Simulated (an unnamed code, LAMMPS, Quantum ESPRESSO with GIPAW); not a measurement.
# What 11B, 31P and 23Na NMR sees in a model borophosphate glass

The model is a borophosphate glass of 47 atoms, P8B4Na6O29, relaxed by DFT.

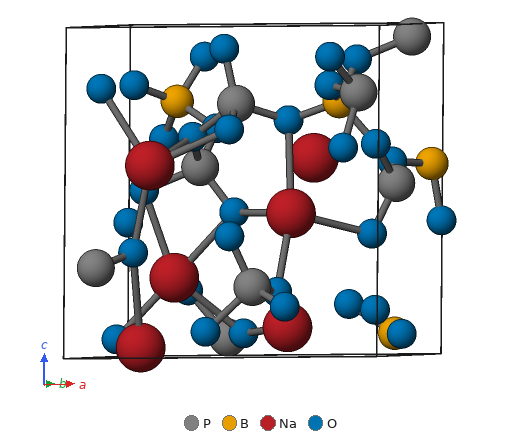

The relaxed model (phosphorus grey, boron orange, sodium red, oxygen blue). Bonds to atoms that aren't drawn are left out. Some periodic images of atoms are drawn too.

```
atom  surroundings        further  mean bond (Å)  bridge angle (°)
  P1            Q3  next 1 B, 2 P          1.563               135
  P2            Q2  next 1 B, 1 P          1.577               126
  P3            Q3       next 3 B          1.551               140
  P4            Q2  next 1 B, 1 P          1.569               133
  P5            Q3  next 2 B, 1 P          1.558               138
  P6            Q3  next 1 B, 2 P          1.564               133
  P7            Q3  next 2 B, 1 P          1.565               139
  P8            Q3       next 3 B          1.557               131
  B9          B[4]       next 4 P          1.472               138
 B10          B[4]  next 1 B, 3 P          1.488               132
 B11          B[4]  next 1 B, 3 P          1.485               134
 B12          B[4]       next 4 P          1.480               131
Na13         Na[5]              -          2.590                 -
Na14         Na[6]              -          2.532                 -
Na15         Na[4]              -          2.381                 -
Na16         Na[5]              -          2.383                 -
Na17         Na[5]              -          2.374                 -
Na18         Na[5]              -          2.528                 -
```

**Question.** What NMR parameters does DFT with PBE give for these sites (GIPAW shieldings, PAW field gradients)?

Reference lines, from the same functional and files: 11B: δ = (94.1 − σ) / 0.982, zero at BF3·OEt2, fitted to 4 measured sites in BN, Ca(BH4)2, CaB2Si2O8 and Na2Al2B2O7, with a scatter of 0.19 ppm (standard error over the points kept); 31P: δ = (280.8 − σ) / 1.327, zero at 85 % H3PO4, fitted to 6 measured sites in AlPO4, BPO4, CaHPO4·2H2O, GaPO4, Li3PO4 and NH4H2PO4, with a scatter of 0.93 ppm (standard error over the points kept); 23Na: δ = (558.5 − σ) / 1.367, zero at aqueous Na+, fitted to 5 measured sites in Na2S, Na2Si2O5, NaCl, NaF and NaOH, with a scatter of 2.9 ppm (standard error over the points kept). Those crystals were relaxed in atoms and cell by the unnamed code on the PAW set used for this model (soft_1). The σ that goes into the lines is σ_iso plus the shape term of a spherical sample, 7.3 ppm here. NaBH4 (an ordered model of a disordered phase, 8 ppm off the line) was left out of the boron fit. Of the shifts, all of 23Na (fitted from 7.17 to 49.8 ppm) lie beyond the fitted range, where the error can exceed the scatter.

σ_iso holds no macroscopic shape term. C_Q is for 11B and 23Na.

```
atom  σ_iso (ppm)  span (ppm)  δ_iso (ppm)  C_Q (MHz)   η_Q
  P1        301.0       234.1        -20.7          -     -
  P2        286.4       301.6         -9.8          -     -
  P3        312.9       171.0        -29.7          -     -
  P4        295.2       251.0        -16.4          -     -
  P5        309.3       214.7        -27.0          -     -
  P6        308.4       213.8        -26.4          -     -
  P7        305.8       253.1        -24.4          -     -
  P8        298.4       163.6        -18.8          -     -
  B9         92.3        11.1         -5.6      -0.41  0.41
 B10         88.2        12.5         -1.4      -0.73  0.87
 B11         90.2        18.7         -3.5      -0.87  0.33
 B12         89.8         5.9         -3.1       0.27  0.96
Na13        566.8        16.7        -11.4       1.81  0.92
Na14        549.2         4.9          1.5      -0.99  0.96
Na15        562.1         9.8         -8.0       2.25  0.78
Na16        549.0        42.7          1.5      -4.17  0.92
Na17        544.3        29.0          5.0       2.33  0.51
Na18        555.7        31.0         -3.3      -3.32  0.79
```

The mean 31P shift falls with the number of bridging anions, by 11 ppm per bridge from Q2 to Q3, the order on which Qn assignments rest, though the sites also differ in their next neighbours, which move the shift too. The 23Na classes overlap, and bond length explains only part of their spread (correlation with the shift -0.48 over 6 atoms). A cell this small, quenched at 10 K/ps, samples local units but gives no reliable shares of them. Strain and the lack of motion tend to raise the couplings of tetrahedral and modifier sites above measured ones. The response used a single k-point, (¼, ¼, ¼). In tests on three oxide cells of about 25 atoms that left errors of 1 to 3.5 ppm on Si and Al, under 1 ppm on B, Li and H and 5 to 12 ppm on O (r.m.s., against a shifted 2×2×2 mesh); other nuclei were not tested. Spans missed by up to 10 ppm on Si and Al and by tens of ppm on O, so none are given for anions.

Wall times in the study that this comes from, which may hold more runs than are used here (PBE, Na6B4P8O29, 47 atoms), on shared hosts:

| program | run | k-mesh | cutoff | hardware | wall time |
| --- | --- | --- | --- | --- | --- |
| unnamed code | SCF and fields at the nuclei | 2×2×2 | 420 eV | 4 threads of Arm Neoverse V1 | 37 s |

Each time is that of one step. Some steps read the files of earlier runs, which need not all be listed here.

[Logs are printed without paths, hosts, clocks, repeated set-up lines and the standing remarks that a program may print on its own settings, such as how far it seeks lower states.]

[Hosts, paths, dates, database ids (printed as entryN), source tags and the programs' standing remarks are cut or masked in the printed files.]

[Where a shifted k mesh is named, it is that of the shielding runs; field gradients and relaxations by the unnamed code can have run on the unshifted mesh.]

[This study's Quantum ESPRESSO runs used a patched development version (8.0dev).]
